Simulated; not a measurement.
**Geometry relaxation, with input and output: C$_{3}$H$_{4}$F$_{2}$**

- system: C$_{3}$H$_{4}$F$_{2}$
- method: r2SCAN/def2-SVP, RKS

The geometry comes from this level: PBE0-D4/def2-TZVP. Figures and captions count atoms from 1; the log counts them from 0 in places.

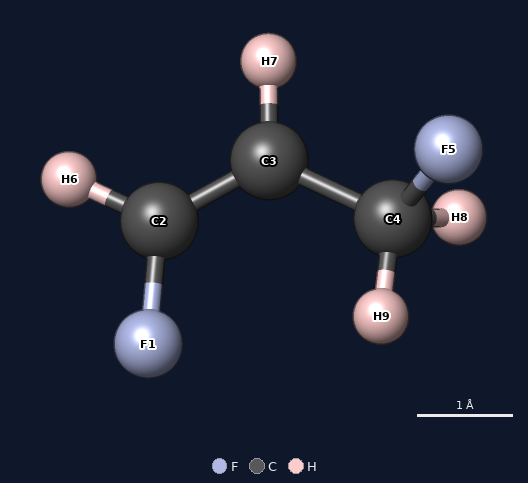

*The starting structure (ball-and-stick view, seen at a tilt; atoms are numbered from 1 in the order of the input).*

Bond lengths as drawn: C–C 1.32 to 1.48 Å, C–F 1.34 to 1.39 Å and C–H 1.08 to 1.09 Å.

**Summary**

| quantity | value |
| --- | --- |
| outcome | converged |
| total energy | −315.969553 hartree |
| basis functions | 90 |
| largest force | 0.010 eV/Å |
| SCF solution under orbital rotations | stable |
| dipole moment | 1.82 D |
| hardware | 1 thread of Arm Neoverse V2, 24 GiB of memory available, shared host |
| wall time | 40 s |
| peak memory | 0.13 GiB |

**Input**
```yaml
crystal:
  periodic: [false, false, false]
  atoms:
    - {symbol: F, position_ang: [-1.771300, 0.696200, -0.764200]}
    - {symbol: C, position_ang: [-0.756800, -0.083800, -1.148800]}
    - {symbol: C, position_ang: [0.269900, -0.355400, -0.364300]}
    - {symbol: C, position_ang: [0.439500, 0.155200, 1.019400]}
    - {symbol: F, position_ang: [1.656600, 0.811400, 1.133700]}
    - {symbol: H, position_ang: [-0.888900, -0.458700, -2.156900]}
    - {symbol: H, position_ang: [1.042400, -1.001300, -0.765600]}
    - {symbol: H, position_ang: [0.449800, -0.666700, 1.742700]}
    - {symbol: H, position_ang: [-0.352600, 0.856800, 1.286900]}
basis:
  gaussian: {orbitals: def2-SVP}
hamiltonian: {xc: r2scan}
relax: {}
```

Command:
```bash
dft run run.yaml --threads 1 --pin off --max-ram 3480MiB --events-out events.jsonl --progress --plain --runs-dir runs
```

**The program's output**
```
The last accepted step is kept in runs//last_step.txt (removed where the run ends without a failure and the disk answers)
Functional definition: r2SCAN
  name "r2SCAN"
  parameter k0 = 0.174
  parameter k1 = 0.065
  parameter a1 = 4.9479
  exchange = r2scan_x(k0 = k0, k1 = k1, a1 = a1)
  correlation = r2scan_c
1002 factors; their error is unknown
mean field evaluation 1: about -8593.5448 eV, gradient 4.3e1 eV
mean field evaluation 2: about -8590.3756 eV, gradient 5.3e1 eV
mean field evaluation 4: about -8597.9955 eV, gradient 2.7e0 eV
mean field evaluation 8: about -8598.0154 eV, gradient 7.7e-2 eV
mean field evaluation 16: about -8597.9531 eV, gradient 1.1e-4 eV
mean field -8597.95311197 eV, -315.9689489631 hartree, gradient 1.7e-5 eV, S^2 0.000000; 0 other end points of the search recorded, 0 dependent functions left out
the calculation of the forces begins
reference -8597.95311928 eV, -315.9689492316 hartree; 20, 20 occupied and 70, 70 virtual orbitals, 1002 factors
relax step   1: F+E_penalty+E_count = -8597.95311197 eV  Δ(F+E_penalty+E_count) = +0.000e0 eV  max|allowed force component| = 5.193e-1 eV/Å  Δτ_max = 0.0000 Å  (28 SCF iters, accepted)
these checks for a lower state are left out or cut short: starts, cluster_reference, orbital_swaps, neighbouring_geometries, increment
1002 factors; their error is unknown
mean field -8597.96807894 eV, -315.9694989890 hartree, gradient 2.2e-5 eV, S^2 0.000000; 0 other end points of the search recorded, 0 dependent functions left out
the calculation of the forces begins
reference -8597.96808627 eV, -315.9694992583 hartree; 20, 20 occupied and 70, 70 virtual orbitals, 1002 factors
relax step   2: F+E_penalty+E_count = -8597.96807894 eV  Δ(F+E_penalty+E_count) = -1.497e-2 eV  max|allowed force component| = 1.215e-1 eV/Å  Δτ_max = 0.0151 Å  (32 SCF iters, accepted)
these checks for a lower state are left out or cut short: starts, cluster_reference, orbital_swaps, neighbouring_geometries, increment
1002 factors; their error is unknown
mean field evaluation 32: about -8597.9692 eV, gradient 2.3e-5 eV
mean field -8597.96921361 eV, -315.9695406872 hartree, gradient 2.3e-5 eV, S^2 0.000000; 0 other end points of the search recorded, 0 dependent functions left out
the calculation of the forces begins
reference -8597.96922094 eV, -315.9695409567 hartree; 20, 20 occupied and 70, 70 virtual orbitals, 1002 factors
relax step   3: F+E_penalty+E_count = -8597.96921361 eV  Δ(F+E_penalty+E_count) = -1.135e-3 eV  max|allowed force component| = 3.755e-2 eV/Å  Δτ_max = 0.0095 Å  (32 SCF iters, accepted)
these checks for a lower state are left out or cut short: starts, cluster_reference, orbital_swaps, neighbouring_geometries, increment
1002 factors; their error is unknown
mean field -8597.96928451 eV, -315.9695432929 hartree, gradient 2.3e-5 eV, S^2 0.000000; 0 other end points of the search recorded, 0 dependent functions left out
the calculation of the forces begins
reference -8597.96929185 eV, -315.9695435624 hartree; 20, 20 occupied and 70, 70 virtual orbitals, 1002 factors
relax step   4: F+E_penalty+E_count = -8597.96928451 eV  Δ(F+E_penalty+E_count) = -7.091e-5 eV  max|allowed force component| = 2.771e-2 eV/Å  Δτ_max = 0.0044 Å  (32 SCF iters, accepted)
these checks for a lower state are left out or cut short: starts, cluster_reference, orbital_swaps, neighbouring_geometries, increment
1002 factors; their error is unknown
mean field -8597.96915757 eV, -315.9695386280 hartree, gradient 2.3e-5 eV, S^2 0.000000; 0 other end points of the search recorded, 0 dependent functions left out
the calculation of the forces begins
reference -8597.96916491 eV, -315.9695388976 hartree; 20, 20 occupied and 70, 70 virtual orbitals, 1002 factors
relax step   5: F+E_penalty+E_count = -8597.96915757 eV  Δ(F+E_penalty+E_count) = +1.269e-4 eV  max|allowed force component| = 7.475e-2 eV/Å  Δτ_max = 0.0184 Å  (31 SCF iters, rejected (line search))
these checks for a lower state are left out or cut short: starts, cluster_reference, orbital_swaps, neighbouring_geometries, increment
1002 factors; their error is unknown
mean field -8597.96945325 eV, -315.9695494940 hartree, gradient 2.3e-5 eV, S^2 0.000000; 0 other end points of the search recorded, 0 dependent functions left out
the calculation of the forces begins
reference -8597.96946059 eV, -315.9695497636 hartree; 20, 20 occupied and 70, 70 virtual orbitals, 1002 factors
relax step   6: F+E_penalty+E_count = -8597.96945325 eV  Δ(F+E_penalty+E_count) = -1.687e-4 eV  max|allowed force component| = 1.422e-2 eV/Å  Δτ_max = 0.0092 Å  (32 SCF iters, accepted)
these checks for a lower state are left out or cut short: starts, cluster_reference, orbital_swaps, neighbouring_geometries, increment
1002 factors; their error is unknown
mean field -8597.96950391 eV, -315.9695513557 hartree, gradient 2.3e-5 eV, S^2 0.000000; 0 other end points of the search recorded, 0 dependent functions left out
the calculation of the forces begins
reference -8597.96951125 eV, -315.9695516252 hartree; 20, 20 occupied and 70, 70 virtual orbitals, 1002 factors
relax step   7: F+E_penalty+E_count = -8597.96950391 eV  Δ(F+E_penalty+E_count) = -5.066e-5 eV  max|allowed force component| = 1.320e-2 eV/Å  Δτ_max = 0.0057 Å  (32 SCF iters, accepted)
these checks for a lower state are left out or cut short: starts, cluster_reference, orbital_swaps, neighbouring_geometries, increment
1002 factors; their error is unknown
mean field evaluation 64: about -8597.9695 eV, gradient 1.1e-4 eV
mean field -8597.96952685 eV, -315.9695521986 hartree, gradient 2.3e-5 eV, S^2 0.000000; 0 other end points of the search recorded, 0 dependent functions left out
the calculation of the forces begins
reference -8597.96953418 eV, -315.9695524681 hartree; 20, 20 occupied and 70, 70 virtual orbitals, 1002 factors
relax step   8: F+E_penalty+E_count = -8597.96952685 eV  Δ(F+E_penalty+E_count) = -2.294e-5 eV  max|allowed force component| = 1.162e-2 eV/Å  Δτ_max = 0.0043 Å  (32 SCF iters, accepted)
these checks for a lower state are left out or cut short: starts, cluster_reference, orbital_swaps, neighbouring_geometries, increment
1002 factors; their error is unknown
mean field -8597.96954700 eV, -315.9695529392 hartree, gradient 2.3e-5 eV, S^2 0.000000; 0 other end points of the search recorded, 0 dependent functions left out
the calculation of the forces begins
reference -8597.96955433 eV, -315.9695532086 hartree; 20, 20 occupied and 70, 70 virtual orbitals, 1002 factors
relax step   9: F+E_penalty+E_count = -8597.96954700 eV  Δ(F+E_penalty+E_count) = -2.015e-5 eV  max|allowed force component| = 7.307e-3 eV/Å  Δτ_max = 0.0059 Å  (32 SCF iters, accepted)
```

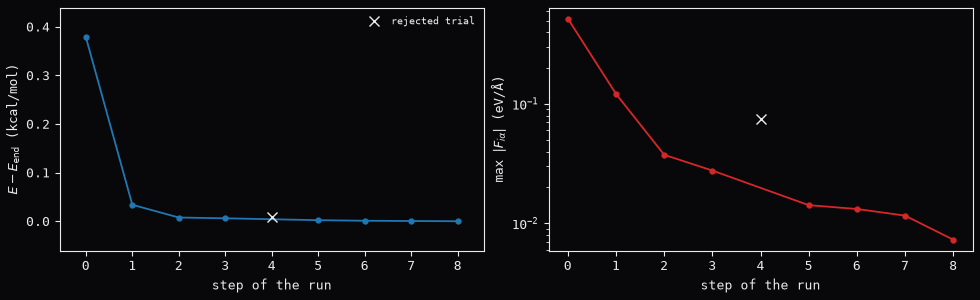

*Progress of the relaxation, step by step (the first geometry is step 0 here and step 1 in the log).*

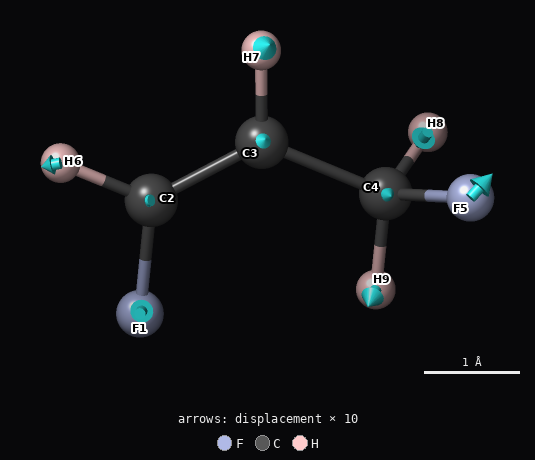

*The starting structure with the displacements as teal arrows, magnified 10 times (ball-and-stick view, seen at a tilt). The two geometries are laid on each other by the best rigid fit.*

F5 moves most after the best rigid fit: 0.035 Å. By element the largest moves are F 0.035 Å, H 0.034 Å, C 0.014 Å. Among the contacts that change: C2–C3 1.320 → 1.334 Å, C4–H8 1.095 → 1.106 Å, C2–H6 1.084 → 1.095 Å, C4–H9 1.091 → 1.103 Å. After 8 geometry steps the energy has fallen by 0.38 kcal/mol. Largest force component: 0.52 eV/Å at the start, 0.0073 eV/Å at the end. The line search rejected the trial step at point 4 (counted from 0) and went back. (Atoms are counted from 1 in the order of the input.)

```
1002 factors; their error is unknown
mean field -8597.96954700 eV, -315.9695529392 hartree, gradient 2.7e-5 eV, S^2 0.000000; 1 other end points of the search recorded, 0 dependent functions left out
the calculation of the forces begins
reference -8597.96955433 eV, -315.9695532086 hartree; 20, 20 occupied and 70, 70 virtual orbitals, 1002 factors
Total energy: -8597.96955433 eV, -315.9695532086 hartree
Atom 0 at    -1.785681     0.678537    -0.744493 Å, force     0.000656     0.000834    -0.000469 eV/Å
Atom 1 at    -0.765045    -0.086882    -1.150795 Å, force    -0.001897    -0.004593    -0.002082 eV/Å
Atom 2 at     0.282533    -0.352354    -0.368892 Å, force    -0.001663     0.004241    -0.001832 eV/Å
Atom 3 at     0.447687     0.162802     1.019726 Å, force    -0.007307    -0.000089     0.006631 eV/Å
Atom 4 at     1.677049     0.790121     1.153269 Å, force     0.004365     0.000178    -0.001141 eV/Å
Atom 5 at    -0.906116    -0.461213    -2.169956 Å, force     0.001749     0.000629     0.000838 eV/Å
Atom 6 at     1.071625    -0.991765    -0.776686 Å, force    -0.000078     0.000373    -0.000320 eV/Å
Atom 7 at     0.417067    -0.666610     1.750940 Å, force     0.000730     0.001838    -0.000816 eV/Å
Atom 8 at    -0.350519     0.881064     1.269786 Å, force     0.003445    -0.003410    -0.000809 eV/Å
Dipole moment:    -0.150483    -0.311520    -0.156497 e Å
```

**Trajectory as extended XYZ (Å, eV, eV/Å), 9 frames, from step=1 to step=9**
```
9
Properties=species:S:1:pos:R:3:forces:R:3 step=1 energy=-8597.95311
F    -1.7713    0.6962   -0.7642   -0.1165   0.0833   0.0629
C    -0.7568   -0.0838   -1.1488   -0.5193   0.2506  -0.1814
C     0.2699   -0.3554   -0.3643    0.3355  -0.0612   0.4674
C     0.4395    0.1552    1.0194    0.3188   0.1533  -0.1351
F     1.6566    0.8114    1.1337    0.1205   0.0387   0.0032
H    -0.8889   -0.4587   -2.1569   -0.0505  -0.1383  -0.3875
H     1.0424   -1.0013   -0.7656    0.2908  -0.2217  -0.1164
H     0.4498   -0.6667    1.7427   -0.0543  -0.2822   0.2227
H    -0.3526    0.8568    1.2869   -0.3251   0.1774   0.0643
9
Properties=species:S:1:pos:R:3:forces:R:3 step=2 energy=-8597.96808
F    -1.7799    0.6925   -0.7598   -0.0091   0.0289   0.0243
C    -0.7619   -0.0820   -1.1524   -0.1215   0.0413  -0.0208
C     0.2734   -0.3586   -0.3627    0.0695   0.0020   0.0585
C     0.4454    0.1587    1.0218    0.1180   0.0631  -0.0183
F     1.6662    0.8107    1.1388   -0.0147  -0.0195  -0.0090
H    -0.8959   -0.4555   -2.1698   -0.0099  -0.0403  -0.0926
H     1.0537   -1.0064   -0.7668    0.0779  -0.0511  -0.0342
H     0.4446   -0.6686    1.7506   -0.0182  -0.0746   0.0723
H    -0.3570    0.8629    1.2833   -0.0920   0.0503   0.0197
9
Properties=species:S:1:pos:R:3:forces:R:3 step=3 energy=-8597.96921
F    -1.7765    0.6981   -0.7575   -0.0043  -0.0181   0.0134
C    -0.7644   -0.0844   -1.1520    0.0140   0.0232  -0.0104
C     0.2772   -0.3579   -0.3645   -0.0033  -0.0177  -0.0203
C     0.4466    0.1593    1.0223    0.0358   0.0375   0.0024
F     1.6673    0.8097    1.1421   -0.0296  -0.0190   0.0034
H    -0.9032   -0.4608   -2.1709    0.0008   0.0004   0.0075
H     1.0617   -1.0040   -0.7714   -0.0087  -0.0036   0.0095
H     0.4406   -0.6702    1.7537   -0.0059   0.0008  -0.0040
H    -0.3608    0.8639    1.2811    0.0012  -0.0035  -0.0016
9
Properties=species:S:1:pos:R:3:forces:R:3 step=4 energy=-8597.96928
F    -1.7767    0.6962   -0.7554   -0.0100  -0.0172   0.0119
C    -0.7648   -0.0854   -1.1515    0.0167   0.0277  -0.0159
C     0.2785   -0.3568   -0.3657   -0.0028  -0.0094  -0.0113
C     0.4469    0.1603    1.0214    0.0255   0.0250   0.0067
F     1.6684    0.8074    1.1452   -0.0179  -0.0136  -0.0026
H    -0.9044   -0.4619   -2.1702   -0.0016  -0.0015   0.0060
H     1.0633   -1.0024   -0.7725   -0.0045  -0.0062   0.0076
H     0.4367   -0.6698    1.7517   -0.0032  -0.0050   0.0040
H    -0.3594    0.8662    1.2799   -0.0022   0.0001  -0.0065
9
Properties=species:S:1:pos:R:3:forces:R:3 step=5 energy=-8597.96916 accepted=F
F    -1.7832    0.6824   -0.7450    0.0165   0.0208  -0.0176
C    -0.7620   -0.0814   -1.1531   -0.0169  -0.0748   0.0259
C     0.2833   -0.3525   -0.3694   -0.0088   0.0176  -0.0126
C     0.4483    0.1633    1.0194   -0.0272  -0.0219   0.0167
F     1.6738    0.7974    1.1536    0.0088   0.0021  -0.0053
H    -0.9076   -0.4635   -2.1694    0.0102   0.0274   0.0105
H     1.0677   -0.9998   -0.7749   -0.0022   0.0241   0.0008
H     0.4228   -0.6682    1.7491    0.0036   0.0124  -0.0070
H    -0.3545    0.8760    1.2726    0.0160  -0.0078  -0.0113
9
Properties=species:S:1:pos:R:3:forces:R:3 step=6 energy=-8597.96945
F    -1.7801    0.6891   -0.7505   -0.0033  -0.0016   0.0000
C    -0.7643   -0.0849   -1.1517    0.0098   0.0067   0.0017
C     0.2797   -0.3559   -0.3669   -0.0018   0.0016   0.0115
C     0.4474    0.1617    1.0210    0.0102  -0.0120  -0.0142
F     1.6709    0.8031    1.1468   -0.0085  -0.0044  -0.0003
H    -0.9035   -0.4592   -2.1711   -0.0055  -0.0035  -0.0004
H     1.0644   -1.0020   -0.7726    0.0038   0.0033  -0.0016
H     0.4315   -0.6683    1.7517   -0.0009  -0.0005   0.0032
H    -0.3572    0.8701    1.2762   -0.0039   0.0103   0.0001
9
Properties=species:S:1:pos:R:3:forces:R:3 step=7 energy=-8597.96950
F    -1.7814    0.6858   -0.7477   -0.0022   0.0008  -0.0028
C    -0.7642   -0.0851   -1.1515    0.0021  -0.0066   0.0031
C     0.2812   -0.3546   -0.3680   -0.0009   0.0087   0.0097
C     0.4476    0.1622    1.0203   -0.0064  -0.0132  -0.0078
F     1.6726    0.7986    1.1499    0.0072   0.0019  -0.0007
H    -0.9054   -0.4609   -2.1701   -0.0016   0.0026  -0.0015
H     1.0674   -0.9984   -0.7744    0.0026   0.0011  -0.0015
H     0.4258   -0.6678    1.7509    0.0002   0.0001   0.0026
H    -0.3551    0.8739    1.2734   -0.0009   0.0046  -0.0010
9
Properties=species:S:1:pos:R:3:forces:R:3 step=8 energy=-8597.96953
F    -1.7832    0.6826   -0.7459   -0.0003   0.0009  -0.0025
C    -0.7645   -0.0859   -1.1511    0.0002  -0.0073   0.0005
C     0.2819   -0.3538   -0.3684   -0.0009   0.0095   0.0035
C     0.4477    0.1625    1.0199   -0.0116  -0.0087   0.0010
F     1.6744    0.7951    1.1515    0.0088   0.0016  -0.0018
H    -0.9058   -0.4609   -2.1700   -0.0002   0.0020   0.0002
H     1.0694   -0.9957   -0.7754    0.0012   0.0007  -0.0011
H     0.4219   -0.6673    1.7508    0.0009   0.0016   0.0014
H    -0.3532    0.8771    1.2715    0.0020  -0.0002  -0.0012
9
Properties=species:S:1:pos:R:3:forces:R:3 step=9 energy=-8597.96955
F    -1.7857    0.6785   -0.7445    0.0007   0.0008  -0.0005
C    -0.7650   -0.0869   -1.1508   -0.0019  -0.0046  -0.0021
C     0.2825   -0.3524   -0.3689   -0.0017   0.0042  -0.0018
C     0.4477    0.1628    1.0197   -0.0073  -0.0001   0.0066
F     1.6770    0.7901    1.1533    0.0044   0.0002  -0.0011
H    -0.9061   -0.4612   -2.1700    0.0017   0.0006   0.0008
H     1.0716   -0.9918   -0.7767   -0.0001   0.0004  -0.0003
H     0.4171   -0.6666    1.7509    0.0007   0.0018  -0.0008
H    -0.3505    0.8811    1.2698    0.0034  -0.0034  -0.0008
```
